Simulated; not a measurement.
## Molecular dynamics of SiH₆O (part 1 of 3)

SiH₆O, computed with RKS revPBE-D4/def2-SVPD.

It belongs to a series of runs on one base structure; here: dynamics from the highest image of the converged band. Figures and captions count atoms from 1; the log counts them from 0 in places.

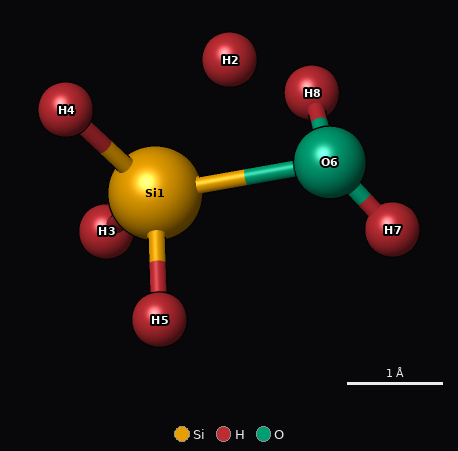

*The input geometry (ball-and-stick view, seen at a tilt; atoms are numbered from 1 in the order of the input).*

Bond lengths as drawn: H–O 0.98 to 1.15 Å, H–Si 1.50 to 1.52 Å and O–Si 1.98 Å.

**The input**
```yaml
crystal:
  periodic: [false, false, false]
  atoms:
    - { symbol: Si, position_ang: [-0.177006, 0.038379, -0.145671] }
    - { symbol: H, position_ang: [-0.128827, 0.556646, 1.598102] }
    - { symbol: H, position_ang: [1.183952, -0.561265, 0.101401] }
    - { symbol: H, position_ang: [-0.123702, 1.44746, -0.646217] }
    - { symbol: H, position_ang: [-0.703765, -0.813024, -1.288798] }
    - { symbol: O, position_ang: [-1.918026, -0.249033, 0.753242] }
    - { symbol: H, position_ang: [-2.219185, -1.176042, 0.842266] }
    - { symbol: H, position_ang: [-1.175642, 0.12718, 1.549476] }
basis:
  gaussian: { orbitals: def2-SVPD }
hamiltonian:
  xc: revpbe
  dispersion: d4
md:
  timestep: 0.5
  n_steps: 200
  ensemble: nve
  temperature: 300.0
  initial_velocities: maxwell_boltzmann
  seed: 3890
```

Run as:
```bash
dft run input.yaml --threads 2 --pin off --max-ram 3072MiB --backend cpu --events-out ev --progress --plain --runs-dir out
```

**The program's output**
```
Engine: dft, aarch64-unknown-linux-gnu
Functional definition: revPBE
  parameter kappa = 1.245
  parameter beta = 0.06672455060314922
  exchange = pbe_x(kappa = kappa, mu = beta*pi^2/3)
  correlation = pbe_c(beta = beta)
797 factors; their error is unknown
mean field evaluation 1: about -10009.5766 eV, gradient 5.0e1 eV
mean field evaluation 2: about -9983.1664 eV, gradient 1.2e2 eV
mean field evaluation 4: about -10014.1871 eV, gradient 3.7e0 eV
mean field evaluation 8: about -10014.2421 eV, gradient 4.2e-2 eV
mean field evaluation 16: about -10014.2205 eV, gradient 1.2e-5 eV
mean field -10014.22050248 eV, -368.0158155835 hartree, gradient 1.2e-5 eV, S^2 0.000000; 0 other end points of the search recorded, 0 dependent functions left out
the calculation of the forces begins
reference -10014.22055226 eV, -368.0158174132 hartree; 14, 14 occupied and 81, 81 virtual orbitals, 797 factors
md step     0: t =     0.00 fs  T =   300.0 K  F+E_penalty+E_count = -10014.57668720 eV  E_kin = 0.232668 eV  conserved = -10014.34401920 eV  (26 SCF iters)
these checks for a lower state are left out or cut short: starts, cluster_reference, orbital_swaps, neighbouring_geometries, increment
797 factors; their error is unknown
mean field -10014.21996220 eV, -368.0157957287 hartree, gradient 1.5e-5 eV, S^2 0.000000; 0 other end points of the search recorded, 0 dependent functions left out
the calculation of the forces begins
reference -10014.22001189 eV, -368.0157975550 hartree; 14, 14 occupied and 81, 81 virtual orbitals, 797 factors
md step     1: t =     0.50 fs  T =   296.7 K  F+E_penalty+E_count = -10014.57409680 eV  E_kin = 0.230081 eV  conserved = -10014.34401629 eV  (29 SCF iters, 3 dispersion substeps)
[... from here on the SCF iterations and repeated set-up lines of each step are left out, up to the last step ...]
md step     2: t =     1.00 fs  T =   286.9 K  F+E_penalty+E_count = -10014.56648184 eV  E_kin = 0.222496 eV  conserved = -10014.34398570 eV  (29 SCF iters, 3 dispersion substeps)
md step     3: t =     1.50 fs  T =   271.4 K  F+E_penalty+E_count = -10014.55440559 eV  E_kin = 0.210476 eV  conserved = -10014.34392951 eV  (29 SCF iters, 3 dispersion substeps)
md step     4: t =     2.00 fs  T =   251.4 K  F+E_penalty+E_count = -10014.53880992 eV  E_kin = 0.194957 eV  conserved = -10014.34385303 eV  (29 SCF iters, 3 dispersion substeps)
md step     5: t =     2.50 fs  T =   228.4 K  F+E_penalty+E_count = -10014.52093213 eV  E_kin = 0.177168 eV  conserved = -10014.34376444 eV  (28 SCF iters, 3 dispersion substeps)
md step     6: t =     3.00 fs  T =   204.4 K  F+E_penalty+E_count = -10014.50218149 eV  E_kin = 0.158507 eV  conserved = -10014.34367400 eV  (29 SCF iters, 3 dispersion substeps)
md step     7: t =     3.50 fs  T =   181.0 K  F+E_penalty+E_count = -10014.48398401 eV  E_kin = 0.140391 eV  conserved = -10014.34359260 eV  (29 SCF iters, 3 dispersion substeps)
md step     8: t =     4.00 fs  T =   160.0 K  F+E_penalty+E_count = -10014.46761588 eV  E_kin = 0.124086 eV  conserved = -10014.34352998 eV  (29 SCF iters, 3 dispersion substeps)
md step     9: t =     4.50 fs  T =   142.6 K  F+E_penalty+E_count = -10014.45405439 eV  E_kin = 0.110562 eV  conserved = -10014.34349282 eV  (29 SCF iters, 3 dispersion substeps)
md step    10: t =     5.00 fs  T =   129.4 K  F+E_penalty+E_count = -10014.44387609 eV  E_kin = 0.100393 eV  conserved = -10014.34348348 eV  (29 SCF iters, 3 dispersion substeps)
md step    11: t =     5.50 fs  T =   120.8 K  F+E_penalty+E_count = -10014.43722290 eV  E_kin = 0.093723 eV  conserved = -10014.34349942 eV  (29 SCF iters, 3 dispersion substeps)
md step    12: t =     6.00 fs  T =   116.4 K  F+E_penalty+E_count = -10014.43384248 eV  E_kin = 0.090308 eV  conserved = -10014.34353413 eV  (29 SCF iters, 3 dispersion substeps)
md step    13: t =     6.50 fs  T =   115.5 K  F+E_penalty+E_count = -10014.43319178 eV  E_kin = 0.089613 eV  conserved = -10014.34357858 eV  (29 SCF iters, 3 dispersion substeps)
md step    14: t =     7.00 fs  T =   117.3 K  F+E_penalty+E_count = -10014.43458060 eV  E_kin = 0.090958 eV  conserved = -10014.34362304 eV  (29 SCF iters, 3 dispersion substeps)
md step    15: t =     7.50 fs  T =   120.8 K  F+E_penalty+E_count = -10014.43732542 eV  E_kin = 0.093666 eV  conserved = -10014.34365895 eV  (29 SCF iters, 3 dispersion substeps)
md step    16: t =     8.00 fs  T =   125.3 K  F+E_penalty+E_count = -10014.44088495 eV  E_kin = 0.097205 eV  conserved = -10014.34368016 eV  (29 SCF iters, 3 dispersion substeps)
md step    17: t =     8.50 fs  T =   130.6 K  F+E_penalty+E_count = -10014.44495686 eV  E_kin = 0.101273 eV  conserved = -10014.34368343 eV  (29 SCF iters, 3 dispersion substeps)
md step    18: t =     9.00 fs  T =   136.5 K  F+E_penalty+E_count = -10014.44952530 eV  E_kin = 0.105858 eV  conserved = -10014.34366711 eV  (27 SCF iters, 3 dispersion substeps)
md step    19: t =     9.50 fs  T =   143.4 K  F+E_penalty+E_count = -10014.45486477 eV  E_kin = 0.111232 eV  conserved = -10014.34363252 eV  (29 SCF iters, 3 dispersion substeps)
md step    20: t =    10.00 fs  T =   152.1 K  F+E_penalty+E_count = -10014.46150649 eV  E_kin = 0.117925 eV  conserved = -10014.34358120 eV  (29 SCF iters, 3 dispersion substeps)
md step    21: t =    10.50 fs  T =   163.3 K  F+E_penalty+E_count = -10014.47019964 eV  E_kin = 0.126686 eV  conserved = -10014.34351399 eV  (29 SCF iters, 3 dispersion substeps)
md step    22: t =    11.00 fs  T =   178.5 K  F+E_penalty+E_count = -10014.48190556 eV  E_kin = 0.138476 eV  conserved = -10014.34342986 eV  (29 SCF iters, 3 dispersion substeps)
md step    23: t =    11.50 fs  T =   199.3 K  F+E_penalty+E_count = -10014.49786474 eV  E_kin = 0.154539 eV  conserved = -10014.34332531 eV  (29 SCF iters, 3 dispersion substeps)
md step    24: t =    12.00 fs  T =   227.6 K  F+E_penalty+E_count = -10014.51974473 eV  E_kin = 0.176550 eV  conserved = -10014.34319439 eV  (29 SCF iters, 3 dispersion substeps)
md step    25: t =    12.50 fs  T =   266.6 K  F+E_penalty+E_count = -10014.54981859 eV  E_kin = 0.206786 eV  conserved = -10014.34303215 eV  (29 SCF iters, 3 dispersion substeps)
md step    26: t =    13.00 fs  T =   320.0 K  F+E_penalty+E_count = -10014.59099850 eV  E_kin = 0.248152 eV  conserved = -10014.34284668 eV  (29 SCF iters, 3 dispersion substeps)
md step    27: t =    13.50 fs  T =   391.4 K  F+E_penalty+E_count = -10014.64626290 eV  E_kin = 0.303579 eV  conserved = -10014.34268406 eV  (28 SCF iters, 3 dispersion substeps)
md step    28: t =    14.00 fs  T =   483.0 K  F+E_penalty+E_count = -10014.71720493 eV  E_kin = 0.374584 eV  conserved = -10014.34262074 eV  (28 SCF iters, 3 dispersion substeps)
md step    29: t =    14.50 fs  T =   593.8 K  F+E_penalty+E_count = -10014.80328234 eV  E_kin = 0.460529 eV  conserved = -10014.34275364 eV  (27 SCF iters, 3 dispersion substeps)
md step    30: t =    15.00 fs  T =   718.9 K  F+E_penalty+E_count = -10014.90091448 eV  E_kin = 0.557552 eV  conserved = -10014.34336282 eV  (28 SCF iters, 3 dispersion substeps)
md step    31: t =    15.50 fs  T =   836.7 K  F+E_penalty+E_count = -10014.99360190 eV  E_kin = 0.648910 eV  conserved = -10014.34469179 eV  (27 SCF iters, 3 dispersion substeps)
md step    32: t =    16.00 fs  T =   929.0 K  F+E_penalty+E_count = -10015.06523500 eV  E_kin = 0.720466 eV  conserved = -10014.34476944 eV  (27 SCF iters, 3 dispersion substeps)
md step    33: t =    16.50 fs  T =  1027.2 K  F+E_penalty+E_count = -10015.14343934 eV  E_kin = 0.796668 eV  conserved = -10014.34677092 eV  (27 SCF iters, 3 dispersion substeps)
md step    34: t =    17.00 fs  T =  1089.0 K  F+E_penalty+E_count = -10015.19284755 eV  E_kin = 0.844608 eV  conserved = -10014.34823945 eV  (27 SCF iters, 3 dispersion substeps)
md step    35: t =    17.50 fs  T =  1091.5 K  F+E_penalty+E_count = -10015.19359040 eV  E_kin = 0.846526 eV  conserved = -10014.34706453 eV  (27 SCF iters, 3 dispersion substeps)
md step    36: t =    18.00 fs  T =  1071.0 K  F+E_penalty+E_count = -10015.17317057 eV  E_kin = 0.830624 eV  conserved = -10014.34254639 eV  (27 SCF iters, 3 dispersion substeps)
md step    37: t =    18.50 fs  T =  1112.9 K  F+E_penalty+E_count = -10015.20249174 eV  E_kin = 0.863119 eV  conserved = -10014.33937265 eV  (27 SCF iters, 3 dispersion substeps)
md step    38: t =    19.00 fs  T =  1268.9 K  F+E_penalty+E_count = -10015.32651293 eV  E_kin = 0.984105 eV  conserved = -10014.34240841 eV  (25 SCF iters, 3 dispersion substeps)
md step    39: t =    19.50 fs  T =  1487.3 K  F+E_penalty+E_count = -10015.50123122 eV  E_kin = 1.153488 eV  conserved = -10014.34774275 eV  (29 SCF iters, 3 dispersion substeps)
md step    40: t =    20.00 fs  T =  1670.4 K  F+E_penalty+E_count = -10015.64526335 eV  E_kin = 1.295463 eV  conserved = -10014.34980031 eV  (29 SCF iters, 3 dispersion substeps)
md step    41: t =    20.50 fs  T =  1769.2 K  F+E_penalty+E_count = -10015.72063236 eV  E_kin = 1.372126 eV  conserved = -10014.34850600 eV  (28 SCF iters, 3 dispersion substeps)
md step    42: t =    21.00 fs  T =  1808.0 K  F+E_penalty+E_count = -10015.74847861 eV  E_kin = 1.402215 eV  conserved = -10014.34626324 eV  (28 SCF iters, 3 dispersion substeps)
md step    43: t =    21.50 fs  T =  1829.1 K  F+E_penalty+E_count = -10015.76458987 eV  E_kin = 1.418610 eV  conserved = -10014.34597938 eV  (29 SCF iters, 3 dispersion substeps)
md step    44: t =    22.00 fs  T =  1809.5 K  F+E_penalty+E_count = -10015.74685109 eV  E_kin = 1.403395 eV  conserved = -10014.34345632 eV  (28 SCF iters, 3 dispersion substeps)
md step    45: t =    22.50 fs  T =  1799.4 K  F+E_penalty+E_count = -10015.73775971 eV  E_kin = 1.395541 eV  conserved = -10014.34221874 eV  (28 SCF iters, 3 dispersion substeps)
md step    46: t =    23.00 fs  T =  1836.0 K  F+E_penalty+E_count = -10015.76570449 eV  E_kin = 1.423893 eV  conserved = -10014.34181188 eV  (28 SCF iters, 3 dispersion substeps)
md step    47: t =    23.50 fs  T =  1928.6 K  F+E_penalty+E_count = -10015.83793946 eV  E_kin = 1.495744 eV  conserved = -10014.34219596 eV  (27 SCF iters, 3 dispersion substeps)
md step    48: t =    24.00 fs  T =  2064.6 K  F+E_penalty+E_count = -10015.94514029 eV  E_kin = 1.601219 eV  conserved = -10014.34392092 eV  (27 SCF iters, 3 dispersion substeps)
md step    49: t =    24.50 fs  T =  2192.4 K  F+E_penalty+E_count = -10016.04624265 eV  E_kin = 1.700351 eV  conserved = -10014.34589148 eV  (27 SCF iters, 3 dispersion substeps)
md step    50: t =    25.00 fs  T =  2304.3 K  F+E_penalty+E_count = -10016.13488253 eV  E_kin = 1.787118 eV  conserved = -10014.34776463 eV  (27 SCF iters, 3 dispersion substeps)
md step    51: t =    25.50 fs  T =  2379.4 K  F+E_penalty+E_count = -10016.19634478 eV  E_kin = 1.845370 eV  conserved = -10014.35097505 eV  (27 SCF iters, 3 dispersion substeps)
md step    52: t =    26.00 fs  T =  2353.2 K  F+E_penalty+E_count = -10016.17614986 eV  E_kin = 1.825077 eV  conserved = -10014.35107237 eV  (28 SCF iters, 3 dispersion substeps)
md step    53: t =    26.50 fs  T =  2241.9 K  F+E_penalty+E_count = -10016.08386854 eV  E_kin = 1.738716 eV  conserved = -10014.34515245 eV  (28 SCF iters, 3 dispersion substeps)
md step    54: t =    27.00 fs  T =  2162.0 K  F+E_penalty+E_count = -10016.01514202 eV  E_kin = 1.676767 eV  conserved = -10014.33837467 eV  (28 SCF iters, 3 dispersion substeps)
md step    55: t =    27.50 fs  T =  2224.8 K  F+E_penalty+E_count = -10016.06648316 eV  E_kin = 1.725500 eV  conserved = -10014.34098289 eV  (28 SCF iters, 3 dispersion substeps)
md step    56: t =    28.00 fs  T =  2388.8 K  F+E_penalty+E_count = -10016.20151753 eV  E_kin = 1.852691 eV  conserved = -10014.34882699 eV  (25 SCF iters, 3 dispersion substeps)
md step    57: t =    28.50 fs  T =  2516.4 K  F+E_penalty+E_count = -10016.30356218 eV  E_kin = 1.951653 eV  conserved = -10014.35190948 eV  (27 SCF iters, 3 dispersion substeps)
md step    58: t =    29.00 fs  T =  2533.6 K  F+E_penalty+E_count = -10016.31486357 eV  E_kin = 1.964945 eV  conserved = -10014.34991868 eV  (27 SCF iters, 3 dispersion substeps)
md step    59: t =    29.50 fs  T =  2466.4 K  F+E_penalty+E_count = -10016.25939278 eV  E_kin = 1.912846 eV  conserved = -10014.34654640 eV  (27 SCF iters, 3 dispersion substeps)
md step    60: t =    30.00 fs  T =  2375.0 K  F+E_penalty+E_count = -10016.18752485 eV  E_kin = 1.841935 eV  conserved = -10014.34558940 eV  (28 SCF iters, 3 dispersion substeps)
md step    61: t =    30.50 fs  T =  2266.0 K  F+E_penalty+E_count = -10016.10052286 eV  E_kin = 1.757420 eV  conserved = -10014.34310310 eV  (28 SCF iters, 3 dispersion substeps)
md step    62: t =    31.00 fs  T =  2184.0 K  F+E_penalty+E_count = -10016.03588109 eV  E_kin = 1.693830 eV  conserved = -10014.34205063 eV  (28 SCF iters, 3 dispersion substeps)
md step    63: t =    31.50 fs  T =  2159.9 K  F+E_penalty+E_count = -10016.01711612 eV  E_kin = 1.675120 eV  conserved = -10014.34199640 eV  (28 SCF iters, 3 dispersion substeps)
md step    64: t =    32.00 fs  T =  2194.9 K  F+E_penalty+E_count = -10016.04524757 eV  E_kin = 1.702311 eV  conserved = -10014.34293701 eV  (28 SCF iters, 3 dispersion substeps)
md step    65: t =    32.50 fs  T =  2262.6 K  F+E_penalty+E_count = -10016.09976148 eV  E_kin = 1.754746 eV  conserved = -10014.34501508 eV  (28 SCF iters, 5 dispersion substeps)
md step    66: t =    33.00 fs  T =  2323.7 K  F+E_penalty+E_count = -10016.14922450 eV  E_kin = 1.802184 eV  conserved = -10014.34704024 eV  (28 SCF iters, 5 dispersion substeps)
md step    67: t =    33.50 fs  T =  2363.9 K  F+E_penalty+E_count = -10016.18355400 eV  E_kin = 1.833350 eV  conserved = -10014.35020432 eV  (27 SCF iters, 5 dispersion substeps)
md step    68: t =    34.00 fs  T =  2318.1 K  F+E_penalty+E_count = -10016.14978691 eV  E_kin = 1.797842 eV  conserved = -10014.35194490 eV  (27 SCF iters, 5 dispersion substeps)
md step    69: t =    34.50 fs  T =  2168.1 K  F+E_penalty+E_count = -10016.02965877 eV  E_kin = 1.681507 eV  conserved = -10014.34815168 eV  (27 SCF iters, 5 dispersion substeps)
md step    70: t =    35.00 fs  T =  2000.9 K  F+E_penalty+E_count = -10015.89173542 eV  E_kin = 1.551851 eV  conserved = -10014.33988424 eV  (27 SCF iters, 5 dispersion substeps)
md step    71: t =    35.50 fs  T =  1959.2 K  F+E_penalty+E_count = -10015.85764950 eV  E_kin = 1.519454 eV  conserved = -10014.33819525 eV  (28 SCF iters, 5 dispersion substeps)
md step    72: t =    36.00 fs  T =  2069.4 K  F+E_penalty+E_count = -10015.95078911 eV  E_kin = 1.604950 eV  conserved = -10014.34583909 eV  (28 SCF iters, 5 dispersion substeps)
md step    73: t =    36.50 fs  T =  2204.9 K  F+E_penalty+E_count = -10016.06157020 eV  E_kin = 1.710041 eV  conserved = -10014.35152955 eV  (27 SCF iters, 5 dispersion substeps)
md step    74: t =    37.00 fs  T =  2249.9 K  F+E_penalty+E_count = -10016.09591770 eV  E_kin = 1.744919 eV  conserved = -10014.35099882 eV  (28 SCF iters, 5 dispersion substeps)
md step    75: t =    37.50 fs  T =  2194.2 K  F+E_penalty+E_count = -10016.04953726 eV  E_kin = 1.701750 eV  conserved = -10014.34778702 eV  (24 SCF iters, 5 dispersion substeps)
md step    76: t =    38.00 fs  T =  2095.6 K  F+E_penalty+E_count = -10015.97049354 eV  E_kin = 1.625264 eV  conserved = -10014.34522995 eV  (27 SCF iters, 5 dispersion substeps)
md step    77: t =    38.50 fs  T =  1992.0 K  F+E_penalty+E_count = -10015.88794289 eV  E_kin = 1.544889 eV  conserved = -10014.34305370 eV  (29 SCF iters, 5 dispersion substeps)
md step    78: t =    39.00 fs  T =  1917.7 K  F+E_penalty+E_count = -10015.82916040 eV  E_kin = 1.487254 eV  conserved = -10014.34190662 eV  (29 SCF iters, 5 dispersion substeps)
md step    79: t =    39.50 fs  T =  1903.8 K  F+E_penalty+E_count = -10015.81819588 eV  E_kin = 1.476477 eV  conserved = -10014.34171903 eV  (28 SCF iters, 5 dispersion substeps)
md step    80: t =    40.00 fs  T =  1955.2 K  F+E_penalty+E_count = -10015.85877486 eV  E_kin = 1.516367 eV  conserved = -10014.34240801 eV  (29 SCF iters, 5 dispersion substeps)
md step    81: t =    40.50 fs  T =  2054.0 K  F+E_penalty+E_count = -10015.93720271 eV  E_kin = 1.593018 eV  conserved = -10014.34418463 eV  (28 SCF iters, 5 dispersion substeps)
md step    82: t =    41.00 fs  T =  2162.0 K  F+E_penalty+E_count = -10016.02332155 eV  E_kin = 1.676796 eV  conserved = -10014.34652552 eV  (27 SCF iters, 5 dispersion substeps)
md step    83: t =    41.50 fs  T =  2248.1 K  F+E_penalty+E_count = -10016.09335120 eV  E_kin = 1.743513 eV  conserved = -10014.34983869 eV  (28 SCF iters, 5 dispersion substeps)
md step    84: t =    42.00 fs  T =  2250.8 K  F+E_penalty+E_count = -10016.09770800 eV  E_kin = 1.745611 eV  conserved = -10014.35209674 eV  (28 SCF iters, 5 dispersion substeps)
md step    85: t =    42.50 fs  T =  2142.6 K  F+E_penalty+E_count = -10016.01089410 eV  E_kin = 1.661684 eV  conserved = -10014.34921021 eV  (28 SCF iters, 5 dispersion substeps)
md step    86: t =    43.00 fs  T =  1996.3 K  F+E_penalty+E_count = -10015.88923572 eV  E_kin = 1.548270 eV  conserved = -10014.34096531 eV  (27 SCF iters, 5 dispersion substeps)
md step    87: t =    43.50 fs  T =  1957.4 K  F+E_penalty+E_count = -10015.85592010 eV  E_kin = 1.518116 eV  conserved = -10014.33780436 eV  (30 SCF iters, 5 dispersion substeps)
md step    88: t =    44.00 fs  T =  2075.7 K  F+E_penalty+E_count = -10015.95478432 eV  E_kin = 1.609864 eV  conserved = -10014.34492038 eV  (29 SCF iters, 5 dispersion substeps)
md step    89: t =    44.50 fs  T =  2234.8 K  F+E_penalty+E_count = -10016.08473660 eV  E_kin = 1.733256 eV  conserved = -10014.35148045 eV  (28 SCF iters, 5 dispersion substeps)
md step    90: t =    45.00 fs  T =  2306.4 K  F+E_penalty+E_count = -10016.14033721 eV  E_kin = 1.788729 eV  conserved = -10014.35160856 eV  (27 SCF iters, 5 dispersion substeps)
md step    91: t =    45.50 fs  T =  2266.2 K  F+E_penalty+E_count = -10016.10599925 eV  E_kin = 1.757561 eV  conserved = -10014.34843783 eV  (28 SCF iters, 5 dispersion substeps)
md step    92: t =    46.00 fs  T =  2166.4 K  F+E_penalty+E_count = -10016.02564827 eV  E_kin = 1.680135 eV  conserved = -10014.34551355 eV  (27 SCF iters, 5 dispersion substeps)
md step    93: t =    46.50 fs  T =  2056.4 K  F+E_penalty+E_count = -10015.93816427 eV  E_kin = 1.594866 eV  conserved = -10014.34329815 eV  (26 SCF iters, 5 dispersion substeps)
md step    94: t =    47.00 fs  T =  1971.8 K  F+E_penalty+E_count = -10015.87129935 eV  E_kin = 1.529249 eV  conserved = -10014.34205026 eV  (29 SCF iters, 5 dispersion substeps)
md step    95: t =    47.50 fs  T =  1943.4 K  F+E_penalty+E_count = -10015.84896833 eV  E_kin = 1.507212 eV  conserved = -10014.34175597 eV  (30 SCF iters, 5 dispersion substeps)
md step    96: t =    48.00 fs  T =  1978.3 K  F+E_penalty+E_count = -10015.87660322 eV  E_kin = 1.534282 eV  conserved = -10014.34232085 eV  (30 SCF iters, 5 dispersion substeps)
md step    97: t =    48.50 fs  T =  2062.2 K  F+E_penalty+E_count = -10015.94331761 eV  E_kin = 1.599365 eV  conserved = -10014.34395274 eV  (28 SCF iters, 3 dispersion substeps)
md step    98: t =    49.00 fs  T =  2160.0 K  F+E_penalty+E_count = -10016.02142573 eV  E_kin = 1.675198 eV  conserved = -10014.34622789 eV  (27 SCF iters, 3 dispersion substeps)
md step    99: t =    49.50 fs  T =  2236.7 K  F+E_penalty+E_count = -10016.08422620 eV  E_kin = 1.734667 eV  conserved = -10014.34955968 eV  (26 SCF iters, 3 dispersion substeps)
md step   100: t =    50.00 fs  T =  2232.9 K  F+E_penalty+E_count = -10016.08374800 eV  E_kin = 1.731781 eV  conserved = -10014.35196742 eV  (28 SCF iters, 3 dispersion substeps)
md step   101: t =    50.50 fs  T =  2118.7 K  F+E_penalty+E_count = -10015.99264696 eV  E_kin = 1.643217 eV  conserved = -10014.34942997 eV  (27 SCF iters, 3 dispersion substeps)
md step   102: t =    51.00 fs  T =  1961.6 K  F+E_penalty+E_count = -10015.86256350 eV  E_kin = 1.521318 eV  conserved = -10014.34124536 eV  (28 SCF iters, 3 dispersion substeps)
```

Cost: the revPBE-D4/def2-SVPD dynamics run behind this (8 atoms in its input) took 3.1 min on 2 threads of Arm Neoverse V2, with a peak memory of 0.14 GiB. The host was shared with other jobs. The program was a development build.
